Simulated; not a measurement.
## Grüneisen parameters and expansion of BiB (hypothetical, F-43m)

Wanted: mode Grüneisen parameters of BiB (hypothetical) and a free-energy fit over volumes. The crystal structure is hypothetical: it was made by swapping elements on a known structure type.

Main program and level: unnamed code; DFT PBE, scalar-relativistic, plane waves, PAW.

### Step 1. The structure

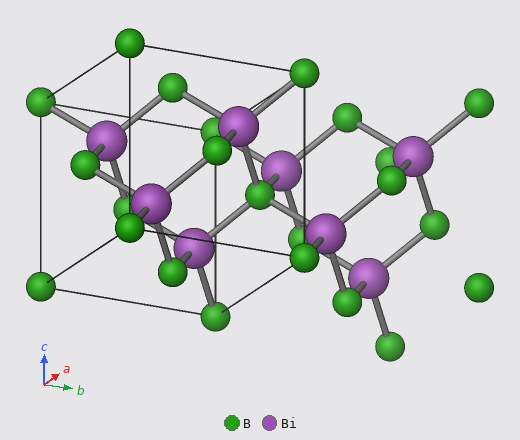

Start, viewed from a free direction; boron green, bismuth purple. 1×2×1 cells are drawn. This picture shows the conventional cell, with its axes. Bonds to atoms that aren't drawn are left out. Some periodic images of atoms are drawn too.

As a file:

```cif
data_structure
_symmetry_space_group_name_H-M 'P 1'
_symmetry_Int_Tables_number 1
_cell_length_a 4.0781
_cell_length_b 4.0781
_cell_length_c 4.0781
_cell_angle_alpha 60.000
_cell_angle_beta 60.000
_cell_angle_gamma 60.000
_cell_volume 47.96
loop_
_atom_site_label
_atom_site_type_symbol
_atom_site_fract_x
_atom_site_fract_y
_atom_site_fract_z
_atom_site_occupancy
B1 B 0.00000 0.00000 0.00000 1
Bi2 Bi 0.25000 0.25000 0.25000 1
```

### Step 2. A first coarse run

Before spending time, one coarse run tells the gap and the pressure of the starting cell.

The input, input.yaml:

```yaml
crystal:
  lattice:
    - [0.0, 2.88366, 2.88366]
    - [2.88366, 0.0, 2.88366]
    - [2.88366, 2.88366, 0.0]
  atoms:
    - { symbol: B, position: [0.0, 0.0, 0.0] }
    - { symbol: Bi, position: [0.25, 0.25, 0.25] }
kpoints:
  mp_grid: { grid: [6, 6, 6] }
hamiltonian:
  xc: pbe
scf:
  occupations: { method: gaussian, width: 0.1 }
output:
  forces: true
  stress: true
  eigenvalues: true
```

The run is started by

```
> dft run input.yaml --threads 4 --pin off --max-ram 8192MiB --backend cpu --events-out ev --progress --plain --runs-dir out
```

Numbers of over 12 decimals in the logs are rounded to 6 here.

Output:

```text
Engine: dft, aarch64-unknown-linux-gnu
Pseudopotentials: kind: paw
Pseudopotential: B, paw, valence charge 3, recommended cutoff 420 eV (normal), B.paw
Pseudopotential: Bi, paw, valence charge 15, recommended cutoff 420 eV (normal), Bi.paw
Functional definition: PBE
  parameter kappa = 0.804
  parameter beta = 0.066725
  exchange = pbe_x(kappa = kappa, mu = beta*pi^2/3)
  correlation = pbe_c(beta = beta)
Crystal: 2 atoms, lattice volume = 47.958 Å³
Basis set: ecut = 420 eV, 941 PW (Γ), exchange–correlation on 60×60×60 points (8 copies of the dense FFT grid, shifted against one another)
Bands: 13, of which v1, the nominal top of the filled ones, is band 9 counted from 1 (8 counted from 0)
Symmetry: 24 space group operations
Space group: F-43m (ITA 216), of the structure as read, at distance tolerance 3.6e-5 Å
k-points: 16 of 216 (time reversal used)
Non-local potential: B, projectors of the file, l = 0: 2, l = 1: 2, l = 2: 1
Non-local potential: Bi, projectors of the file, l = 0: 2, l = 1: 2, l = 2: 2, l = 3: 2
PAW form: soft (Blöchl's): semilocal exchange-correlation on the pseudo side does not see the compensation charge
PAW one-centre angular grid: B, 110 points (default); XC on 64 Gauss nodes
PAW one-centre angular grid: Bi, 590 points (default); XC on 64 Gauss nodes
Initial density: superposition of atomic densities (neutral atoms: chi_scale 0, normalization atom), corrected by the library's trained network
Initial wavefunctions: pseudopotential atomic-orbital guess
Functional: x = pbe(κ = 0.804, μ = 0.219515), c = pbe(β = 0.066725)
SCF iter   1: F=—  HF=-12550.700486 eV  |F-HF|=—  |Δ(HF+E_count)|=         —  Δρ=1.23e-3  dr2=8.90e-4  ethr=1.77e-3  ⟨swp⟩=5.5  Hψ=1115  notcnv=0
preconditioner: auto → none  [insulator: Δε(μ)=0.415 eV  Ē_g=18.971 eV  σ=0.100 eV  W_gap=0.60  n_scr=14 (ndim 8)  ℏωp=22.7 eV  f_vac=0.017  D(μ)=0.30/eV (n_scr^D=0)  ε∞_Penn≈2.4]
SCF iter   2: F=—  HF=-12550.699975 eV  |F-HF|=—  |Δ(HF+E_count)|=   5.11e-4  Δρ=7.58e-4  dr2=4.33e-4  ethr=4.95e-6  ⟨swp⟩=2.1  Hψ=479  notcnv=0
SCF iter   3: F=—  HF=-12550.700012 eV  |F-HF|=—  |Δ(HF+E_count)|=   3.70e-5  Δρ=3.57e-4  dr2=5.77e-5  ethr=2.41e-6  ⟨swp⟩=2.6  Hψ=314  notcnv=0
SCF iter   4: F=—  HF=-12550.700159 eV  |F-HF|=—  |Δ(HF+E_count)|=   1.47e-4  Δρ=1.40e-4  dr2=1.28e-5  ethr=3.21e-7  ⟨swp⟩=2.6  Hψ=338  notcnv=0
SCF iter   5: F=—  HF=-12550.700157 eV  |F-HF|=—  |Δ(HF+E_count)|=   1.53e-6  Δρ=6.32e-5  dr2=3.15e-6  ethr=7.09e-8  ⟨swp⟩=2.2  Hψ=343  notcnv=0
SCF iter   6: F=-12550.700157 eV  HF=-12550.700157 eV  |F-HF|=1.56e-8  |Δ(HF+E_count)|=   7.99e-7  Δρ=6.39e-6  dr2=2.80e-8  ethr=5.56e-10  ⟨swp⟩=4.6  Hψ=1128  notcnv=0
SCF 1 converged in 6 iterations: F = -12550.700157 eV  dr2 = 2.80e-8
  greatest PAW one-centre occupation: 0.987 electrons in one spin orbital (limit 2), on the Bi atom at site 1 (counted from 0), in its partial waves of l = 2
SCF converged after 6 iterations
Free energy (F): -12550.700157 eV
Harris-Foulkes:  -12550.700157 eV  (|F-HF|=1.56e-8)
Internal energy: -12550.698689 eV  (E = F + TS)
E sigma→0 (E₀):  -12550.699423 eV
Entropy (-TS):   -0.001468 eV (-0.734 meV/atom)
Fermi energy:    8.362009 eV
--- Per-component energies (eV) ---
  E_band       = -121.326539
  E_kinetic    = 342.896721
  E_local      = -1659.369693  (includes V_loc(G=0)·N_el)
  E_nonlocal   = 572.464406
  E_hartree    = 545.291700
  E_xc         = -179.213584
  E_vxc        = -177.121787  (∫ρ·V_xc dr)
  E_paw        = -10743.329650  (= ΣΔE_a)
  E_vpaw       = -290.784808  (= ΣTr[D̂ρ^β])
  E_aug_tail   = -0.000451  (compensation charges beyond the density's cutoff)
  E_ewald      = -1429.438138
  E_smearing   = -0.001468  (= −TS)
  E_closure    = 0.000000  (closes the sum)
  Σ components = -12550.700157   (vs F -12550.700157, Δ=0.00e0)
--- Forces (eV/Å), atoms counted from 1 ---
  atom   1  B      0.00000000    -0.00000000    -0.00000000
  atom   2  Bi    -0.00000000    -0.00000000     0.00000000
  max |Σ_I F_I| component: 2.04e-16 eV/Å
--- Stress (GPa, compression-positive) ---
       -6.922901      -0.000000      -0.000000
       -0.000000      -6.922901       0.000000
       -0.000000       0.000000      -6.922901
  P = ⅓ Tr σ = -6.9229 GPa (-69.229 kbar)
--- Band table (eV; the first three rows and the last of 16) ---
  k-point 0: bands = [... 5 lower, -4.6082, 7.6541, 8.4474, 8.4474, 8.4474, 11.0483, 11.0483, 11.0483]
  k-point 1: bands = [... 5 lower, -4.3163, 5.3622, 7.9673, 7.9673, 8.9071, 11.6377, 11.6377, 11.8970]
  k-point 2: bands = [... 5 lower, -3.5550, 2.7758, 7.3331, 7.3331, 8.5445, 12.2484, 12.2484, 13.6377]
  k-point 15: bands = [... 5 lower, -2.2601, 1.4475, 4.8434, 5.0931, 10.7572, 11.0366, 14.1310, 14.8154]
```

The job ended after 0.41 s (4 threads of Arm Neoverse V2, shared host; peak memory 0.29 GiB; 1.1 s of CPU time).

Numbers from this step:

| Property | Result |
| --- | --- |
| pressure | -6.923 GPa |
| volume per atom | 23.98 Å³ |
| gap on the k-mesh | 0 eV |

The start is under -6.9 GPa at this level and looks like a metal on this mesh.

### Step 3. Finding the static equilibrium

The vibrations must be taken about the equilibrium of this functional, not about the starting cell, so the structure is relaxed.

input.yaml: that of step 2 with these lines changed.

```diff
@@ -9,3 +9,3 @@
 kpoints:
-  mp_grid: { grid: [6, 6, 6] }
+  mp_grid: { grid: [12, 12, 12] }
 hamiltonian:
@@ -18 +18,6 @@
   eigenvalues: true
+relax:
+  adjacent_minimum: "off"
+  f_tol: 0.005
+  max_steps: 80
+  cell: { stress_tol: 0.05 }
```

Output:

```text
[...]
Crystal: 2 atoms, lattice volume = 47.958 Å³
Basis set: ecut = 420 eV, 941 PW (Γ), exchange–correlation on 60×60×60 points (8 copies of the dense FFT grid, shifted against one another)
Bands: 13, of which v1, the nominal top of the filled ones, is band 9 counted from 1 (8 counted from 0)
Symmetry: 24 space group operations
[...]
k-points: 72 of 1728 (time reversal used)
[...]
SCF iter   1: F=—  HF=-12550.735062 eV  |F-HF|=—  |Δ(HF+E_count)|=         —  Δρ=1.44e-3  dr2=1.45e-3  ethr=1.77e-3  ⟨swp⟩=5.5  Hψ=4948  notcnv=0
[...]
SCF iter   6: F=-12550.734671 eV  HF=-12550.734671 eV  |F-HF|=1.29e-7  |Δ(HF+E_count)|=   2.93e-6  Δρ=7.79e-6  dr2=4.18e-8  ethr=5.56e-10  ⟨swp⟩=7.2  Hψ=4854  notcnv=0
SCF 1 converged in 6 iterations: F = -12550.734671 eV  dr2 = 4.18e-8
[...]
relax step   1: F+E_penalty+E_count = -12550.73467106 eV  Δ(F+E_penalty+E_count) = +0.000e0 eV  max|allowed force component| = 2.405e-16 eV/Å  Δτ_max = 0.0000 Å  P = -6.975 GPa  Ω = 47.958 Å³  (6 SCF iters, dr2 threshold 1.00e-7 eV, accepted)
Crystal: 2 atoms, lattice volume = 41.281 Å³
Basis set: ecut = 420 eV, 869 PW (Γ), exchange–correlation on 60×60×60 points (8 copies of the dense FFT grid, shifted against one another)
[...]
iter 1 solved again at ethr=9.30e-4 eV; its pass at ethr=3.10e-3 eV (dr2=1.67e-1 eV) is discarded
[...]
SCF iter   6: F=-12550.876763 eV  HF=-12550.876763 eV  |F-HF|=2.07e-9  |Δ(HF+E_count)|=   9.38e-7  Δρ=2.21e-6  dr2=1.68e-9  ethr=1.11e-9  ⟨swp⟩=7.3  Hψ=4985  notcnv=0
SCF 2 converged in 6 iterations: F = -12550.876763 eV  dr2 = 1.68e-9
relax step   2: F+E_penalty+E_count = -12550.87676279 eV  Δ(F+E_penalty+E_count) = -1.421e-1 eV  max|allowed force component| = 8.789e-17 eV/Å  Δτ_max = 0.0000 Å  P = +1.556 GPa  Ω = 41.281 Å³  energy of the carried Pulay correction = +2.740e-3 eV  (6 SCF iters, dr2 threshold 2.00e-7 eV, accepted)
Crystal: 2 atoms, lattice volume = 42.356 Å³
[...]
SCF iter   5: F=-12550.880068 eV  HF=-12550.880068 eV  |F-HF|=2.66e-8  |Δ(HF+E_count)|=   9.87e-7  Δρ=7.29e-6  dr2=1.29e-8  ethr=1.11e-9  ⟨swp⟩=7.0  Hψ=4964  notcnv=0
SCF 3 converged in 5 iterations: F = -12550.880068 eV  dr2 = 1.29e-8
relax step   3: F+E_penalty+E_count = -12550.88006849 eV  Δ(F+E_penalty+E_count) = -3.306e-3 eV  max|allowed force component| = 6.534e-17 eV/Å  Δτ_max = 0.0000 Å  P = -0.383 GPa  Ω = 42.356 Å³  energy of the carried Pulay correction = +2.271e-3 eV  (5 SCF iters, dr2 threshold 2.00e-7 eV, accepted)
[...]
relax step   4: F+E_penalty+E_count = -12550.88043210 eV  Δ(F+E_penalty+E_count) = -3.636e-4 eV  max|allowed force component| = 9.714e-17 eV/Å  Δτ_max = 0.0000 Å  P = -0.015 GPa  Ω = 42.139 Å³  energy of the carried Pulay correction = +2.365e-3 eV  (4 SCF iters, dr2 threshold 2.00e-7 eV, accepted)
Basis set: ecut = 420 eV, 869 PW (Γ), exchange–correlation on 54×54×54 points (8 copies of the dense FFT grid, shifted against one another)
[...]
SCF iter   6: F=-12550.878500 eV  HF=-12550.878500 eV  |F-HF|=0.00e0  |Δ(HF+E_count)|=  1.89e-10  Δρ=1.28e-7  dr2=3.05e-12  ethr=1.00e-12  ⟨swp⟩=6.8  Hψ=4631  notcnv=0
SCF 5 converged in 6 iterations: F = -12550.878500 eV  dr2 = 3.05e-12
relax step   5: F+E_penalty+E_count = -12550.87849979 eV  Δ(F+E_penalty+E_count) = +1.932e-3 eV  max|allowed force component| = 7.864e-17 eV/Å  Δτ_max = 0.0000 Å  P = -0.041 GPa  Ω = 42.139 Å³  stress off target by 4.11e-2 GPa  SCF on the basis re-selected at this cell (its energy is not comparable with the rows above)  (6 SCF iters)
basis re-selected at this cell: Δ(F+E_penalty+E_count) = +1.932e-3 eV, ΔP = -0.026 GPa vs the last step (what re-selecting the basis moved, of the pressure what is left beyond the Pulay correction that the steps carried, after the strain that the cell walked since its last selection, with what the two solves' SCF thresholds leave and, on support functions, any second-order correction that the steps lacked; it is no measure of the basis error at this ecutwfc). The dense FFT grid was sized anew with the basis: this SCF ran on 27×27×27 points, the steps before it on 30×30×30, so part of this shift can come from that change (see relax.cell in the input reference). [rest of the remark cut]
SCF converged after 6 iterations
Free energy (F): -12550.878500 eV
[...]
Internal energy: -12550.878437 eV  (E = F + TS)
E sigma→0 (E₀):  -12550.878468 eV
Entropy (-TS):   -0.000063 eV (-0.031 meV/atom)
Fermi energy:    10.370546 eV
[...]
--- Stress (GPa, compression-positive) ---
       -0.041055      -0.000000      -0.000000
       -0.000000      -0.041055       0.000000
       -0.000000       0.000000      -0.041055
  P = ⅓ Tr σ = -0.0411 GPa (-0.411 kbar)
--- Band table (eV; the first three rows and the last of 72) ---
  k-point 0: bands = [... 5 lower, -3.7025, 10.2714, 10.2714, 10.2714, 10.4201, 13.0575, 13.0575, 13.0575]
  k-point 1: bands = [... 5 lower, -3.6152, 8.9058, 10.0961, 10.0961, 11.1381, 13.2700, 13.2700, 13.2956]
  k-point 2: bands = [... 5 lower, -3.3577, 7.2486, 9.7125, 9.7125, 11.1761, 13.7255, 13.7255, 14.0415]
  k-point 71: bands = [... 5 lower, -0.7535, 2.8423, 5.8340, 6.2227, 13.5370, 14.1588, 15.2457, 16.3455]
--- Relaxed structure (4 steps of the walk, 4 accepted, 1 SCFs on fresh bases) ---
  F+E_penalty+E_count = -12550.87849979 eV   max|allowed force component| = 7.864e-17 eV/Å   (the final SCF, on the basis selected at the relaxed cell)
  cell:  # Å, volume = 42.1394 Å³
    - [0, 2.761973, 2.761973]
    - [2.761973, 0, 2.761973]
    - [2.761973, 2.761973, 0]
  atoms:
    - { symbol: B, position: [0, 0, 0] }
    - { symbol: Bi, position: [0.25, 0.25, 0.25] }
```

The job ended after 5.9 s (4 threads; peak memory 0.39 GiB).

Relaxation path:

```csv
step,energy less that of the first step (eV),largest force component (eV/Å),pressure (GPa),volume (Å³)
1,0.0000,0.0000,-6.97,47.96
2,-0.1421,0.0000,1.56,41.28
3,-0.1454,0.0000,-0.38,42.36
4,-0.1458,0.0000,-0.01,42.14
5*,-0.1438,0.0000,-0.04,42.14
```

Relaxation steps marked * repeat the geometry before them on a plane-wave basis chosen anew for their cell, so energy and pressure can jump there.

The run keeps the 24 symmetry operations that it works with, so distortions that break them were not tested.

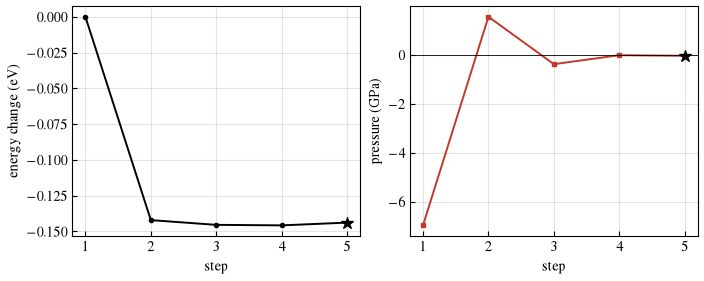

Energy and pressure along the relaxation. Stars mark steps on a basis chosen anew.

```csv
"conventional cell, symmetrised",before,after,change
a (Å),5.767,5.524,-4.2 %
b (Å),5.767,5.524,-4.2 %
c (Å),5.767,5.524,-4.2 %
volume (Å³/atom),23.98,21.07,-12.1 %
```

Final coordinates:

```
B Bi
1.0
     0.00000    2.76197    2.76197
     2.76197    0.00000    2.76197
     2.76197    2.76197    0.00000
B Bi
1 1
Direct
  0.00000 0.00000 0.00000
  0.25000 0.25000 0.25000
```

Numbers from this step:

```
pressure          : -0.04106 GPa
volume per atom   : 21.07 Å³
gap on the k-mesh : 0.1487 eV
```

The relaxation ends with a pressure of -0.04 GPa.

### Step 4. A second relaxation

The relaxation is run once more from where the first one ended, as the script does after a large change of volume or of the gap, with mesh and occupations reviewed.

input.yaml, the sections that differ from step 3:

```yaml
crystal:
  lattice:
    - [0.0, 2.7619726895, 2.7619726895]
    - [2.7619726895, 0.0, 2.7619726895]
    - [2.7619726895, 2.7619726895, 0.0]
  atoms:
    - { symbol: B, position: [0.0, 0.0, 0.0] }
    - { symbol: Bi, position: [0.25, 0.25, 0.25] }
scf:
  occupations: { method: gaussian, width: 0.01 }
# kpoints, hamiltonian, output, relax: as in step 3
```

Output:

```text
[...]
Crystal: 2 atoms, lattice volume = 42.139 Å³
Basis set: ecut = 420 eV, 869 PW (Γ), exchange–correlation on 54×54×54 points (8 copies of the dense FFT grid, shifted against one another)
Bands: 13, of which v1, the nominal top of the filled ones, is band 9 counted from 1 (8 counted from 0)
Symmetry: 24 space group operations
[...]
k-points: 72 of 1728 (time reversal used)
[...]
k-point 71: bands = [... 5 lower, -0.7535, 2.8423, 5.8340, 6.2227, 13.5370, 14.1588, 15.2457, 16.3455]
--- Relaxed structure (1 steps of the walk, 1 accepted, 1 SCFs on fresh bases) ---
[...]
cell:  # Å, volume = 42.1394 Å³
    - [0.0, 2.7619726895, 2.7619726895]
    - [2.7619726895, 0.0, 2.7619726895]
    - [2.7619726895, 2.7619726895, 0.0]
  atoms:
    - { symbol: B, position: [0.0, 0.0, 0.0] }
    - { symbol: Bi, position: [0.25, 0.25, 0.25] }
[key lines of the parts left out:]
SCF converged after 5 iterations
Free energy (F): -12550.878479 eV
Fermi energy:    10.346131 eV
P = ⅓ Tr σ = -0.0490 GPa (-0.490 kbar)
```

Wall time 2.4 s (4 threads); peak memory 0.36 GiB; 8.8 s of CPU time.

Little changed from the start: no atom moved by 0.005 Å and no cell edge by 0.1 %.

Numbers from this step:

```
pressure : -0.04903 GPa
```

### Step 5. Relaxing to small residual forces and stress

The relaxation is repeated with tighter thresholds on force and stress, since phonons are sensitive to what is left; a change of mesh or smearing in the input moves the cell too.

input.yaml: that of step 4 with these lines changed.

```diff
@@ -20,4 +20,4 @@
   adjacent_minimum: "off"
-  f_tol: 0.005
-  max_steps: 80
-  cell: { stress_tol: 0.05 }
+  f_tol: 0.001
+  max_steps: 60
+  cell: { stress_tol: 0.01 }
```

Output:

```text
[...]
Crystal: 2 atoms, lattice volume = 42.139 Å³
Basis set: ecut = 420 eV, 869 PW (Γ), exchange–correlation on 54×54×54 points (8 copies of the dense FFT grid, shifted against one another)
Bands: 13, of which v1, the nominal top of the filled ones, is band 9 counted from 1 (8 counted from 0)
Symmetry: 24 space group operations
[...]
k-points: 72 of 1728 (time reversal used)
[...]
k-point 71: bands = [... 5 lower, -0.7454, 2.8497, 5.8405, 6.2296, 13.5491, 14.1690, 15.2589, 16.3568]
--- Relaxed structure (3 steps of the walk, 3 accepted, 1 SCFs on fresh bases) ---
[...]
cell:  # Å, volume = 42.1113 Å³
    - [0, 2.761359, 2.761359]
    - [2.761359, 0, 2.761359]
    - [2.761359, 2.761359, 0]
  atoms:
    - { symbol: B, position: [0, 0, 0] }
    - { symbol: Bi, position: [0.25, 0.25, 0.25] }
[key lines of the parts left out:]
SCF converged after 6 iterations
Free energy (F): -12550.878485 eV
Fermi energy:    10.358685 eV
P = ⅓ Tr σ = -0.0003 GPa (-0.003 kbar)
```

It took 4.3 s on 4 threads; peak memory 0.37 GiB; 16 s of CPU time.

Little changed from the start: no atom moved by 0.005 Å and no cell edge by 0.1 %.

Numbers from this step:

```
pressure          : -3.35e-4 GPa
gap on the k-mesh : 0.1537 eV
volume per atom   : 21.06 Å³
```

The residual pressure is -3.4e-4 GPa, small enough for phonons.

(Part 1 of 4 ends here.)

[Logs are printed without paths, hosts, clocks, repeated set-up lines and the standing remarks that a program may print on its own settings, such as how far it seeks lower states.]

[Hosts, paths, dates, database ids (printed as entryN), source tags and the programs' standing remarks are cut or masked in the printed files.]

[A step with changed settings may run another functional than the one named; its input shows which.]

[Pressures of single members of a volume series are the stress at the run's cutoff; with an incomplete basis they can lie off −dE/dV of the same runs, and they are not shown converged.]
